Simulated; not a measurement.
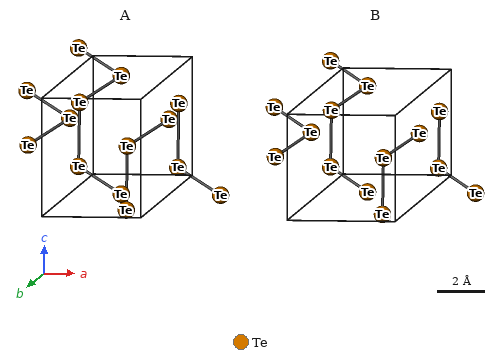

Two geometries of a crystal of Te (built on the trigonal type), drawn at one scale. One is the start of a relaxation, the other its converged end. Style: ball-and-stick. Shown: the cell of the calculation, from a free direction.

Theory: DFT PBEsol, scalar-relativistic, plane waves, PAW. Set-up: plane-wave cutoff 420 eV; k-point mesh 10 × 10 × 8; occupations gaussian; smearing width 0.05 eV; no spin polarisation; cell and atoms relaxed; force threshold 0.01 eV/Å; at most 60 steps.

Q: Which of the two is the end point?

A: Structure A is the relaxed one. After 5 accepted moves (7 points after the start) the energy has fallen by 360 meV per atom. Largest force component: 3.3 eV/Å at the start, 0.0073 eV/Å at the end. The pressure goes from 11.40 to 0.06 GPa. The line search rejected the trial step at point 4 of the run. At 1 point the geometry stayed and the basis and grid were re-selected for the new cell (energy shift of less than 0.05 meV per atom at most each time). The largest moves relative to the cell, 0.25 Å, are those of Te atoms. The volume changes by −5.8 %, with a = b 4.699 → 4.315 Å (−8.2 %), c 5.331 → 5.954 Å (+11.7 %). Some distances before and after: Te–Te 2.554 → 2.905 Å, Te–Te 3.697 → 3.348 Å. The space group stays P3_121 (No. 152).

Time and hardware: the PBEsol cell relaxation behind this (3 atoms in its input) needed 93 s of wall time on 4 threads (processor not recorded). The program was a development build.
